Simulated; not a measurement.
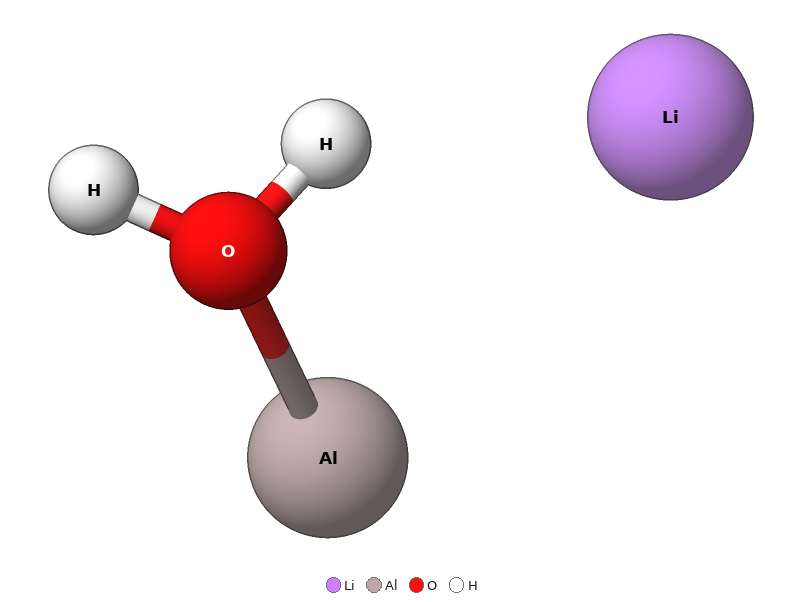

Computed geometry: PBE-D4/def2-SVP optimisation. No frequency run is at hand to confirm it as a minimum. Properties computed with RKS PBE-D4/def2-SVP.

**Estimate the dipole moment.**

2.76 D.

Run time: the run behind this (5 atoms in its input) took 20 s on 2 threads of Arm Neoverse V1. The host was shared with other jobs. The program was a development build.
